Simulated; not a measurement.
# Single-point calculation, with input and output: InGa2As3

The run: single-point calculation of InGa2As3 (I-4m2, 6 atoms in the cell). Method and program: DFT, PBE, dispersion d3bj, paw_fr, spin-orbit coupling.

The structure was made by a generator, so it may or may not be a known phase. The run did not end well. Figures and captions count atoms from 1; the log counts them from 0 in places.

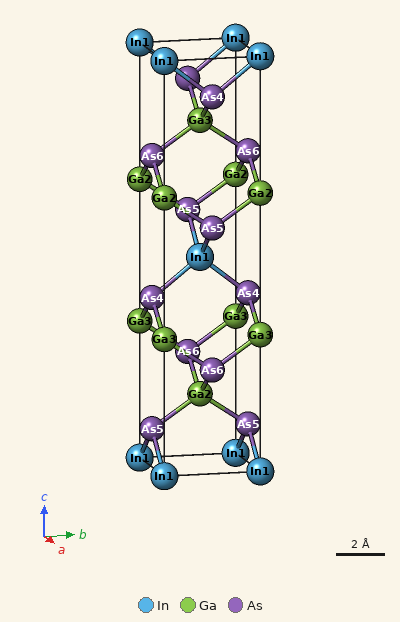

Fig. 1: The structure (ball-and-stick view of the cell 2 times as large as that of the calculation, set on its symmetry axes, seen slightly off an axis; atoms are numbered from 1 in the order of the input). Near neighbours in the crystal (not all of them lie inside the picture): In has 4 As at 2.64 Å; Ga has 4 As at 2.50 to 2.51 Å; As has 2 Ga at 2.50 Å and 2 In at 2.64 Å; As has 4 Ga at 2.51 Å.

## Input
```yaml
crystal:
  lattice:
    - [-2.0790793545, 2.0790793545, 8.8828414126]
    - [2.0790793545, -2.0790793545, 8.8828414126]
    - [2.0790793545, 2.0790793545, -8.8828414126]
  atoms:
    - { symbol: In, position: [0.0, 0.0, 0.0] }
    - { symbol: Ga, position: [0.6706255348, 0.6706255348, 0.0] }
    - { symbol: Ga, position: [0.3293744652, 0.3293744652, 0.0] }
    - { symbol: As, position: [0.4080036928, 0.9080036928, 0.5] }
    - { symbol: As, position: [0.0919963072, 0.5919963072, 0.5] }
    - { symbol: As, position: [0.75, 0.25, 0.5] }
basis:
  ecutwfc: 420
  ecutrho_ratio: 8
kpoints:
  mp_grid: { grid: [12, 12, 12] }
hamiltonian:
  xc: pbe
  pseudopotentials: { kind: paw_fr }
  dispersion: d3bj
scf:
  occupations: { method: gaussian, width: 0.1 }
output:
  forces: true
  eigenvalues: true
  stress: true
magnetization:
  noncollinear: true
  spin_orbit: true
```

Hardware: 1 thread of Arm Neoverse V1, 24 GiB of memory available, shared host.

Launched with:
```bash
dft run input.yaml --threads 1 --pin off --max-ram 2560MiB --backend cpu --events-out ev --progress --plain --runs-dir out
```

## What the program printed
```
basis.fft_grid_basis auto: the FFT boxes are laid along the combinations [[1, 0, 1], [0, 1, 1], [0, 0, 1]] of the cell's own vectors, 4.158, 4.158 and 9.357 Å long. The dense box has 40×40×90 points. Along the cell's own vectors, as sized, it would have 90×90×90, 5.06 times as many. Of the 8 symmetry operations that the crystal satisfies within crystal.symmetry.tolerance (time reversal apart; of a slab, those that keep its plane) the dense box along the cell's own vectors carries 8, and the one as laid loses 6 of those. basis.fft_grid_basis: typed keeps the cell's own vectors: state it where this run's energies or levels are differenced outside the engine with another run's, or held beside a run that keeps those vectors.
Engine: dft, aarch64-unknown-linux-gnu
Pseudopotentials: kind: paw_fr
Pseudopotential: In, paw_fr, valence charge 13, recommended cutoff 420 eV (normal), In.paw#standard-fr
Pseudopotential: Ga, paw_fr, valence charge 13, recommended cutoff 420 eV (normal), Ga.paw#standard-fr
Pseudopotential: As, paw_fr, valence charge 15, recommended cutoff 420 eV (normal), As.paw#standard-fr
Functional definition: PBE
  parameter kappa = 0.804
  parameter beta = 0.06672455060314922
  exchange = pbe_x(kappa = kappa, mu = beta*pi^2/3)
  correlation = pbe_c(beta = beta)
non-collinear run that drives no moment, with spin-orbit: no starting moment large enough to seed its density (crystal.atoms[].spin), no starting occupations that ask for one, no magnetisation constraint and no magnetic field, so the semilocal B_xc is pinned to zero
Crystal: 6 atoms, lattice volume = 153.587 Å³
Basis set: ecut = 420 eV, 3001 PW (Γ), FFT grids on a1+a3, a2+a3, a3, exchange–correlation on 80×80×180 points (8 copies of the dense FFT grid, shifted against one another)
Bands: 102, of which v1, the nominal top of the filled ones, is band 84 counted from 1 (83 counted from 0)
Symmetry: 8 space group operations + 8 with time reversal
Magnetic group: BNS 119.316 (UNI 976), of the structure as read, at distance tolerance 5.4e-5 Å
k-points: 163 of 1728 (time reversal used)
Projection manifold: j_resolved (fully-relativistic pseudo-atomic orbitals)
Non-local potential: In, projectors of the file, l = 0: 2, l = 1: 4, l = 2: 4, l = 3: 4
Non-local potential: Ga, projectors of the file, l = 0: 2, l = 1: 4, l = 2: 6, l = 3: 2
Non-local potential: As, projectors of the file, l = 0: 2, l = 1: 4, l = 2: 6, l = 3: 2
PAW form: soft (Blöchl's): semilocal exchange-correlation on the pseudo side does not see the compensation charge
PAW one-centre angular grid: In, 590 points (default); XC on 64 Gauss nodes
PAW one-centre angular grid: Ga, 590 points (default); XC on 64 Gauss nodes
PAW one-centre angular grid: As, 590 points (default); XC on 64 Gauss nodes
Initial density: superposition of atomic densities (chi_scale 0.1, normalization cell, long waves kept (reshape's long-wave potential 0.06 eV rms))
Initial wavefunctions: pseudopotential atomic-orbital guess
Functional: x = pbe(κ = 0.804, μ = 0.2195149727645171), c = pbe(β = 0.06672455060314922)
SCF iter   1: F=—  HF=-27738.261130 eV  |F-HF|=—  |Δ(HF+E_count)|=         —  Δρ=3.22e-2  dr2=1.01e0  dr2_m=0.00e0 (ungated)  ethr=1.00e-1  |M|=0.00e0 ∫|m|=0.00e0 μB  |m|>n=0.0e0 m-floor=0.0e0 τ_xc=0.0e0  β_m=0.30  ⟨swp⟩=4.9  Hψ=57465  notcnv=0
preconditioner: auto → Resta (q_TF=auto, 2.467 Å⁻¹)  ε∞=3.3  [insulator: Δε(μ)=0.193 eV  Ē_g=14.409 eV  σ=0.100 eV  W_gap=0.70  n_scr=42 (ndim 8)  ℏωp=22.0 eV  f_vac=0.010  D(μ)=0.03/eV (n_scr^D=0)  ε∞_Penn≈3.3]
spin=Noncollinear: Resta preconditioning applied to the charge; magnetization (m_x, m_y, m_z) channels mix plain (no charge-response kernel on spin).
SCF iter   2: F=—  HF=-27738.483529 eV  |F-HF|=—  |Δ(HF+E_count)|=   2.22e-1  Δρ=2.48e-2  dr2=6.87e-1  dr2_m=0.00e0 (ungated)  ethr=1.20e-3  |M|=0.00e0 ∫|m|=0.00e0 μB  |m|>n=0.0e0 m-floor=0.0e0 τ_xc=0.0e0  β_m=0.64  ⟨swp⟩=6.5  Hψ=46097  notcnv=0  defer=224
```

## What the run reported

| quantity | value |
| --- | --- |
| outcome | stopped at the time limit |
| space group (tolerance 0.01 Å) | I-4m2 (119) |
| wall time | 6.8 min |
| peak memory | 2.3 GiB |

## Diagnosis

Settings chosen away from the usual ones: basis.ecutrho_ratio set to 8; hamiltonian.pseudopotentials set to {"kind": "paw_fr"}; magnetization set to {"noncollinear": true, "spin_orbit": true}; hamiltonian.dispersion set to d3bj. The run was cut off by its time limit, so the output is incomplete.
